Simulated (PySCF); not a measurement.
# Mn···HS: magnetic exchange

What do calculations give for the magnetic exchange of Mn···HS?

Programs: PySCF 2.14.0, with routines of our own; each step states its level. All values are computed. Atoms count from 0.

## (1) The system as given

3 atoms, charge 0, high-spin multiplicity 7; geometry from: GFN2-xTB fragments, placed rigidly.

The system (radical pair): Mn···HS. The radical centres are 5.37 Å apart; the spin sites are atom 0 (5 unpaired) and atoms 1, 2 (1 unpaired).

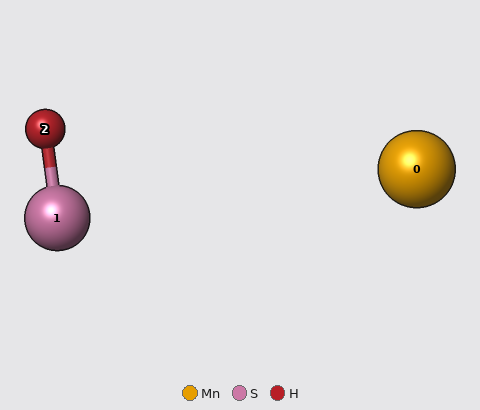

The starting geometry (manganese amber, sulfur pink, hydrogen red); sticks join atoms by distance alone.

## (2) Magnetic exchange: CASSCF and SC-NEVPT2/def2-TZVP (6,6)

The job: settings as JSON, then the geometry in Å.

```
{"job": {"kind": "cas", "basis": "def2-TZVP", "active": "magnetic", "zfs": false}, "charge": 0, "high_spin_multiplicity": 7, "spin_sites": [[[0], 5], [[1, 2], 1]]}
Mn     0.443500     0.000000    -3.578700
S      0.443500     0.000000     1.789300
H     -0.887000    -0.000000     1.789300
```

Method: CASSCF and SC-NEVPT2/def2-TZVP spin states, gas phase.

Command:

```bash
$ OMP_NUM_THREADS=1 python exch_run.py task.json out
```

One launch serves the whole session: the jobs run in the order shown.

Output:

```text
start orbitals: natural orbitals of the high-spin HF determinant (converged)
active space: 6 electrons in 6 orbitals, 18 closed; orbitals optimised for multiplicities 7 5
macro   0  E = -1547.8201078901  dE =  0.000e+00  |g| = 1.668e-01
macro   1  E = -1547.8342851998  dE = -1.418e-02  |g| = 7.758e-02
macro   2  E = -1547.8391641224  dE = -4.879e-03  |g| = 6.842e-02
macro   3  E = -1547.8429335426  dE = -3.769e-03  |g| = 8.782e-02
macro   4  E = -1547.8552021578  dE = -1.227e-02  |g| = 3.171e-01
macro   5  E = -1547.8585725074  dE = -3.370e-03  |g| = 5.122e-01
macro   6  E = -1547.9261444937  dE = -6.757e-02  |g| = 2.474e-01
macro   7  E = -1547.9343344861  dE = -8.190e-03  |g| = 8.983e-02
macro   8  E = -1547.9357315045  dE = -1.397e-03  |g| = 3.595e-02
macro   9  E = -1547.9360498879  dE = -3.184e-04  |g| = 2.299e-02
macro  10  E = -1547.9360954342  dE = -4.555e-05  |g| = 8.269e-03
macro  11  E = -1547.9361067681  dE = -1.133e-05  |g| = 3.079e-03
macro  12  E = -1547.9361088990  dE = -2.131e-06  |g| = 1.824e-03
macro  13  E = -1547.9361099958  dE = -1.097e-06  |g| = 1.172e-03
macro  14  E = -1547.9361106586  dE = -6.628e-07  |g| = 9.995e-04
macro  15  E = -1547.9361108574  dE = -1.988e-07  |g| = 4.492e-04
macro  16  E = -1547.9361108817  dE = -2.431e-08  |g| = 9.559e-05
CASSCF converged, mean energy = -1547.9361108817
2S+1 = 7  root 0  E(CAS) = -1547.93614119  E(NEVPT2) = -1548.42673646  occupations 1.000 1.000 1.000 1.000 1.000 1.000
2S+1 = 5  root 0  E(CAS) = -1547.93608058  E(NEVPT2) = -1548.42664774  occupations 1.003 1.000 1.000 1.000 1.000 0.997
```

Run time: 2.9 s. Hardware: 1 thread of Arm Neoverse V1, shared host.

In short:

```csv
quantity,value
J (CASSCF),2 cm⁻¹
J (NEVPT2),3 cm⁻¹
low less high spin (NEVPT2),0.1 kcal/mol
```

Mulliken spin populations of the high-spin state:

```csv
atom,value (e)
Mn0,5.00
S1,1.00
H2,0.00
```

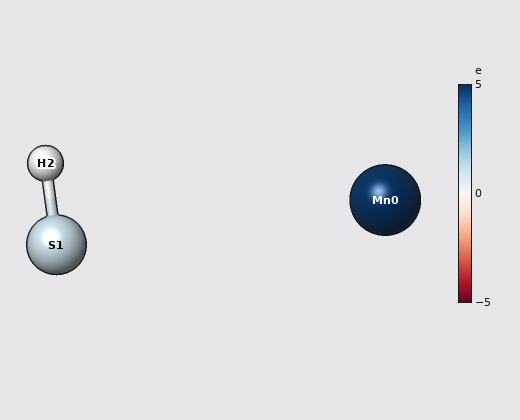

Mulliken spin populations of the high-spin state, as colours on the atoms.

The fields below are evaluated on a grid from the run's orbitals.

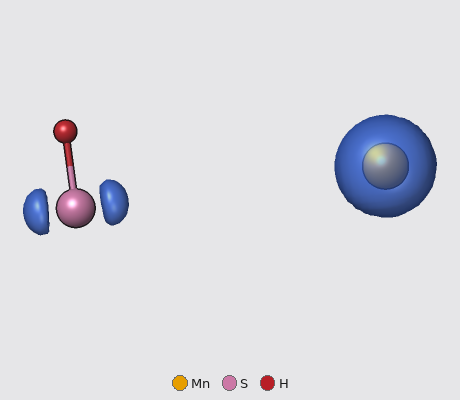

Spin density at ±0.3 e/Å³ (alpha excess blue, beta excess red).

## (3) Magnetic exchange: HF/def2-TZVP

The job: settings as JSON, then the geometry in Å.

```
{"job": {"kind": "bs", "xc": "HF", "basis": "def2-TZVP", "rks": false}, "charge": 0, "high_spin_multiplicity": 7, "spin_sites": [[[0], 5], [[1, 2], 1]]}
Mn     0.443500     0.000000    -3.578700
S      0.443500     0.000000     1.789300
H     -0.887000    -0.000000     1.789300
```

Level: HF/def2-TZVP high-spin and broken-symmetry single points, gas phase.

Output:

```text
high-spin state, multiplicity 7
final grid: 30376 points
cycle   1  E = -1538.8039642999  dE =  7.133e+00  |g| = 3.634e+00  |ddm| = 5.844e+00
cycle   2  E = -1510.3514816976  dE =  2.845e+01  |g| = 8.467e+00  |ddm| = 7.859e+00
cycle   3  E = -1537.4110167293  dE = -2.706e+01  |g| = 4.982e+00  |ddm| = 4.043e+00
cycle   4  E = -1539.6916468857  dE = -2.281e+00  |g| = 3.895e+00  |ddm| = 7.119e-01
cycle   5  E = -1545.5714190973  dE = -5.880e+00  |g| = 1.588e+00  |ddm| = 3.220e+00
cycle   6  E = -1547.6912866179  dE = -2.120e+00  |g| = 5.402e-01  |ddm| = 2.386e+00
cycle   7  E = -1547.8071586106  dE = -1.159e-01  |g| = 2.836e-01  |ddm| = 3.938e-01
cycle   8  E = -1547.8560068607  dE = -4.885e-02  |g| = 8.026e-02  |ddm| = 4.570e-01
cycle   9  E = -1547.8651259193  dE = -9.119e-03  |g| = 2.820e-02  |ddm| = 2.497e-01
cycle  10  E = -1547.8731229503  dE = -7.997e-03  |g| = 3.582e-02  |ddm| = 1.831e-01
[... 15 cycles left out ...]
cycle  26  E = -1547.8580616941  dE = -1.076e-04  |g| = 1.427e-03  |ddm| = 3.826e-02
cycle  27  E = -1547.8580733771  dE = -1.168e-05  |g| = 1.407e-03  |ddm| = 3.415e-02
cycle  28  E = -1547.8580653028  dE =  8.074e-06  |g| = 9.718e-04  |ddm| = 3.696e-02
cycle  29  E = -1547.8580660828  dE = -7.800e-07  |g| = 4.644e-04  |ddm| = 2.609e-03
cycle  30  E = -1547.8580645049  dE =  1.578e-06  |g| = 7.608e-05  |ddm| = 1.146e-02
cycle  31  E = -1547.8580645405  dE = -3.555e-08  |g| = 5.463e-05  |ddm| = 6.990e-04
cycle  32  E = -1547.8580645718  dE = -3.132e-08  |g| = 4.302e-05  |ddm| = 5.084e-04
cycle  33  E = -1547.8580646086  dE = -3.679e-08  |g| = 3.617e-05  |ddm| = 7.213e-04
cycle  34  E = -1547.8580646742  dE = -6.556e-08  |g| = 1.932e-05  |ddm| = 1.998e-03
cycle  35  E = -1547.8580646874  dE = -1.319e-08  |g| = 6.600e-06  |ddm| = 1.171e-03
SCF not converged, last energy = -1547.8580646874
restart with level shift 0.3
final grid: 30376 points
cycle   1  E = -1547.8580646874  dE = -7.162e-11  |g| = 4.742e-06  |ddm| = 1.140e-05
level shift removed, Fock matrix diagonalised once more
converged SCF energy = -1547.8580646874

broken-symmetry state, M_S = 2, start: spins of the second site flipped
final grid: 30376 points
cycle   1  E = -1547.8216682449  dE = -2.625e-02  |g| = 4.600e-02  |ddm| = 3.340e-01
cycle   2  E = -1547.8420852279  dE = -2.042e-02  |g| = 6.357e-02  |ddm| = 2.925e-01
cycle   3  E = -1547.8497045185  dE = -7.619e-03  |g| = 7.149e-02  |ddm| = 8.487e-02
cycle   4  E = -1547.8261824790  dE =  2.352e-02  |g| = 5.322e-02  |ddm| = 3.141e-01
cycle   5  E = -1547.8190741513  dE =  7.108e-03  |g| = 4.342e-02  |ddm| = 1.772e-01
cycle   6  E = -1547.8168460996  dE =  2.228e-03  |g| = 2.416e-02  |ddm| = 1.592e-01
cycle   7  E = -1547.8137873716  dE =  3.059e-03  |g| = 2.892e-02  |ddm| = 1.780e-01
cycle   8  E = -1547.8113088850  dE =  2.478e-03  |g| = 3.466e-02  |ddm| = 9.760e-02
cycle   9  E = -1547.8106943749  dE =  6.145e-04  |g| = 3.632e-02  |ddm| = 2.380e-02
cycle  10  E = -1547.8114733748  dE = -7.790e-04  |g| = 3.403e-02  |ddm| = 5.842e-02
[... 15 cycles left out ...]
cycle  26  E = -1547.8052161407  dE =  3.083e-04  |g| = 5.257e-03  |ddm| = 1.892e-01
cycle  27  E = -1547.8053802761  dE = -1.641e-04  |g| = 3.055e-03  |ddm| = 8.743e-02
cycle  28  E = -1547.8054553353  dE = -7.506e-05  |g| = 2.845e-03  |ddm| = 5.139e-02
cycle  29  E = -1547.8055339040  dE = -7.857e-05  |g| = 2.879e-03  |ddm| = 5.275e-02
cycle  30  E = -1547.8055869270  dE = -5.302e-05  |g| = 2.783e-03  |ddm| = 3.111e-02
cycle  31  E = -1547.8055467188  dE =  4.021e-05  |g| = 3.077e-03  |ddm| = 2.260e-02
cycle  32  E = -1547.8055697086  dE = -2.299e-05  |g| = 3.147e-03  |ddm| = 1.494e-02
cycle  33  E = -1547.8056146826  dE = -4.497e-05  |g| = 3.364e-03  |ddm| = 2.578e-02
cycle  34  E = -1547.8055599558  dE =  5.473e-05  |g| = 3.093e-03  |ddm| = 3.197e-02
cycle  35  E = -1547.8053427417  dE =  2.172e-04  |g| = 3.155e-03  |ddm| = 1.465e-01
SCF not converged, last energy = -1547.8053427417
restart with level shift 0.3
final grid: 30376 points
cycle   1  E = -1547.8104933754  dE = -1.507e-02  |g| = 5.595e-02  |ddm| = 1.668e-01
cycle   2  E = -1547.8170803709  dE = -6.587e-03  |g| = 3.797e-02  |ddm| = 1.068e-01
cycle   3  E = -1547.8222870709  dE = -5.207e-03  |g| = 2.871e-02  |ddm| = 1.007e-01
cycle   4  E = -1547.8260999295  dE = -3.813e-03  |g| = 2.750e-02  |ddm| = 7.698e-02
cycle   5  E = -1547.8292194294  dE = -3.119e-03  |g| = 2.992e-02  |ddm| = 5.769e-02
cycle   6  E = -1547.8299364367  dE = -7.170e-04  |g| = 3.386e-02  |ddm| = 2.739e-02
cycle   7  E = -1547.8301314927  dE = -1.951e-04  |g| = 3.571e-02  |ddm| = 1.364e-02
cycle   8  E = -1547.8298616527  dE =  2.698e-04  |g| = 3.637e-02  |ddm| = 1.491e-02
cycle   9  E = -1547.8291800119  dE =  6.816e-04  |g| = 3.676e-02  |ddm| = 1.952e-02
cycle  10  E = -1547.8282827496  dE =  8.973e-04  |g| = 3.688e-02  |ddm| = 2.170e-02
...
cycle  60  E = -1547.8215151140  dE =  6.777e-05  |g| = 1.149e-02  |ddm| = 3.289e-03
cycle  61  E = -1547.8214080034  dE =  1.071e-04  |g| = 1.131e-02  |ddm| = 5.800e-03
cycle  62  E = -1547.8213083441  dE =  9.966e-05  |g| = 1.118e-02  |ddm| = 5.398e-03
cycle  63  E = -1547.8215418134  dE = -2.335e-04  |g| = 1.143e-02  |ddm| = 1.136e-02
cycle  64  E = -1547.8217020448  dE = -1.602e-04  |g| = 1.182e-02  |ddm| = 7.329e-03
cycle  65  E = -1547.8214660273  dE =  2.360e-04  |g| = 1.183e-02  |ddm| = 1.289e-02
cycle  66  E = -1547.8211351995  dE =  3.308e-04  |g| = 1.158e-02  |ddm| = 1.667e-02
cycle  67  E = -1547.8209499037  dE =  1.853e-04  |g| = 1.092e-02  |ddm| = 1.238e-02
cycle  68  E = -1547.8208113779  dE =  1.385e-04  |g| = 1.045e-02  |ddm| = 8.617e-03
cycle  69  E = -1547.8206308717  dE =  1.805e-04  |g| = 9.703e-03  |ddm| = 1.410e-02
cycle  70  E = -1547.8204998417  dE =  1.310e-04  |g| = 9.093e-03  |ddm| = 1.083e-02
SCF not converged, last energy = -1547.8204998417

<S^2> high spin = 12.3141, broken symmetry = 7.0219
E(HS) - E(BS) = -8244.53 cm-1
J_noodleman = 1648.91 cm-1
J_unprojected = 1374.09 cm-1
J_yamaguchi = 1557.87 cm-1
```

Wall time 4.3 s (1 thread of Arm Neoverse V1, shared host).

Diagnosis: the SCF of the broken-symmetry state did not converge, so J is no result here.

## (4) Magnetic exchange: wB97X/def2-TZVP

The job: settings as JSON, then the geometry in Å.

```
{"job": {"kind": "bs", "xc": "wB97X", "grid": 1, "basis": "def2-TZVP", "rks": false}, "charge": 0, "high_spin_multiplicity": 7, "spin_sites": [[[0], 5], [[1, 2], 1]]}
Mn     0.443500     0.000000    -3.578700
S      0.443500     0.000000     1.789300
H     -0.887000    -0.000000     1.789300
```

Level: wB97X/def2-TZVP high-spin and broken-symmetry single points, gas phase.

Output:

```text
high-spin state, multiplicity 7
final grid: 16240 points
cycle   1  E = -1549.6210148566  dE = -1.304e-02  |g| = 4.679e-02  |ddm| = 1.911e-01
cycle   2  E = -1549.6220678863  dE = -1.053e-03  |g| = 3.324e-02  |ddm| = 1.063e-01
cycle   3  E = -1549.6227748851  dE = -7.070e-04  |g| = 1.104e-02  |ddm| = 5.527e-02
cycle   4  E = -1549.6231971818  dE = -4.223e-04  |g| = 7.984e-03  |ddm| = 5.776e-02
cycle   5  E = -1549.6234016150  dE = -2.044e-04  |g| = 6.452e-03  |ddm| = 2.745e-02
cycle   6  E = -1549.6239692111  dE = -5.676e-04  |g| = 6.072e-03  |ddm| = 7.387e-02
cycle   7  E = -1549.6239738592  dE = -4.648e-06  |g| = 6.085e-03  |ddm| = 4.864e-04
cycle   8  E = -1549.6236216886  dE =  3.522e-04  |g| = 5.663e-03  |ddm| = 3.874e-02
cycle   9  E = -1549.6232849847  dE =  3.367e-04  |g| = 6.271e-03  |ddm| = 4.297e-02
cycle  10  E = -1549.6235319549  dE = -2.470e-04  |g| = 6.650e-03  |ddm| = 3.131e-02
[... 15 cycles left out ...]
cycle  26  E = -1549.6236576720  dE =  1.497e-04  |g| = 6.617e-03  |ddm| = 2.120e-02
cycle  27  E = -1549.6239632311  dE = -3.056e-04  |g| = 7.302e-03  |ddm| = 3.528e-02
cycle  28  E = -1549.6234802631  dE =  4.830e-04  |g| = 5.738e-03  |ddm| = 7.904e-02
cycle  29  E = -1549.6233458226  dE =  1.344e-04  |g| = 4.753e-03  |ddm| = 2.405e-02
cycle  30  E = -1549.6233425283  dE =  3.294e-06  |g| = 3.747e-03  |ddm| = 1.052e-02
cycle  31  E = -1549.6233418995  dE =  6.288e-07  |g| = 3.619e-03  |ddm| = 2.729e-02
cycle  32  E = -1549.6233168338  dE =  2.507e-05  |g| = 3.924e-03  |ddm| = 1.110e-02
cycle  33  E = -1549.6236077854  dE = -2.910e-04  |g| = 3.127e-03  |ddm| = 9.005e-02
cycle  34  E = -1549.6237805019  dE = -1.727e-04  |g| = 4.401e-03  |ddm| = 3.323e-02
cycle  35  E = -1549.6236332112  dE =  1.473e-04  |g| = 4.436e-03  |ddm| = 4.471e-02
SCF not converged, last energy = -1549.6236332112
restart with level shift 0.3
final grid: 16240 points
cycle   1  E = -1549.6204730828  dE = -1.250e-02  |g| = 3.661e-02  |ddm| = 1.283e-01
cycle   2  E = -1549.6215509726  dE = -1.078e-03  |g| = 1.477e-02  |ddm| = 5.501e-02
cycle   3  E = -1549.6219860180  dE = -4.350e-04  |g| = 1.089e-02  |ddm| = 4.113e-02
cycle   4  E = -1549.6222578372  dE = -2.718e-04  |g| = 7.725e-03  |ddm| = 3.218e-02
cycle   5  E = -1549.6224948781  dE = -2.370e-04  |g| = 6.451e-03  |ddm| = 3.036e-02
cycle   6  E = -1549.6227079756  dE = -2.131e-04  |g| = 5.792e-03  |ddm| = 2.763e-02
cycle   7  E = -1549.6229325160  dE = -2.245e-04  |g| = 5.318e-03  |ddm| = 2.925e-02
cycle   8  E = -1549.6231445020  dE = -2.120e-04  |g| = 5.153e-03  |ddm| = 2.772e-02
cycle   9  E = -1549.6233731536  dE = -2.287e-04  |g| = 5.201e-03  |ddm| = 2.965e-02
cycle  10  E = -1549.6234258909  dE = -5.274e-05  |g| = 5.026e-03  |ddm| = 9.810e-03
...
cycle  60  E = -1549.6236067482  dE =  4.253e-06  |g| = 5.722e-03  |ddm| = 3.089e-03
cycle  61  E = -1549.6236094228  dE = -2.675e-06  |g| = 5.697e-03  |ddm| = 2.018e-03
cycle  62  E = -1549.6236502567  dE = -4.083e-05  |g| = 5.298e-03  |ddm| = 5.007e-03
cycle  63  E = -1549.6236815734  dE = -3.132e-05  |g| = 5.246e-03  |ddm| = 3.837e-03
cycle  64  E = -1549.6235019081  dE =  1.797e-04  |g| = 6.810e-03  |ddm| = 2.170e-02
cycle  65  E = -1549.6234004890  dE =  1.014e-04  |g| = 6.781e-03  |ddm| = 1.265e-02
cycle  66  E = -1549.6233851346  dE =  1.535e-05  |g| = 6.053e-03  |ddm| = 3.950e-03
cycle  67  E = -1549.6234959311  dE = -1.108e-04  |g| = 6.652e-03  |ddm| = 2.075e-02
cycle  68  E = -1549.6235663654  dE = -7.043e-05  |g| = 6.639e-03  |ddm| = 1.024e-02
cycle  69  E = -1549.6236046782  dE = -3.831e-05  |g| = 6.794e-03  |ddm| = 5.336e-03
cycle  70  E = -1549.6236422826  dE = -3.760e-05  |g| = 5.749e-03  |ddm| = 4.980e-03
SCF not converged, last energy = -1549.6236422826

broken-symmetry state, M_S = 2, start: spins of the second site flipped
final grid: 16240 points
cycle   1  E = -1549.6370034496  dE = -6.348e-02  |g| = 2.850e-01  |ddm| = 9.547e-01
cycle   2  E = -1549.6740483755  dE = -3.704e-02  |g| = 3.269e-01  |ddm| = 7.259e-01
cycle   3  E = -1549.7132545530  dE = -3.921e-02  |g| = 4.688e-02  |ddm| = 2.496e-01
cycle   4  E = -1549.7208079860  dE = -7.553e-03  |g| = 3.630e-02  |ddm| = 1.657e-01
cycle   5  E = -1549.7241505953  dE = -3.343e-03  |g| = 1.666e-02  |ddm| = 1.023e-01
cycle   6  E = -1549.7261692828  dE = -2.019e-03  |g| = 1.092e-02  |ddm| = 9.031e-02
cycle   7  E = -1549.7271417852  dE = -9.725e-04  |g| = 6.864e-03  |ddm| = 6.239e-02
cycle   8  E = -1549.7278140842  dE = -6.723e-04  |g| = 5.458e-03  |ddm| = 8.357e-02
cycle   9  E = -1549.7278762333  dE = -6.215e-05  |g| = 1.467e-03  |ddm| = 1.590e-02
cycle  10  E = -1549.7279021694  dE = -2.594e-05  |g| = 7.162e-04  |ddm| = 1.906e-02
cycle  11  E = -1549.7279031505  dE = -9.811e-07  |g| = 2.344e-04  |ddm| = 3.118e-03
cycle  12  E = -1549.7279033404  dE = -1.899e-07  |g| = 8.504e-05  |ddm| = 1.108e-03
cycle  13  E = -1549.7279033806  dE = -4.020e-08  |g| = 2.206e-05  |ddm| = 6.541e-04
cycle  14  E = -1549.7279033826  dE = -2.058e-09  |g| = 6.269e-06  |ddm| = 1.533e-04
converged SCF energy = -1549.7279033826

<S^2> high spin = 12.1290, broken symmetry = 7.0071
E(HS) - E(BS) = 22882.67 cm-1
J_noodleman = -4576.53 cm-1
J_unprojected = -3813.78 cm-1
J_yamaguchi = -4467.64 cm-1
```

Wall time 14 s (1 thread of Arm Neoverse V1, shared host).

Diagnosis: the SCF of the high-spin state did not converge, so J is no result here.

(Continued in part 2 of 2.)
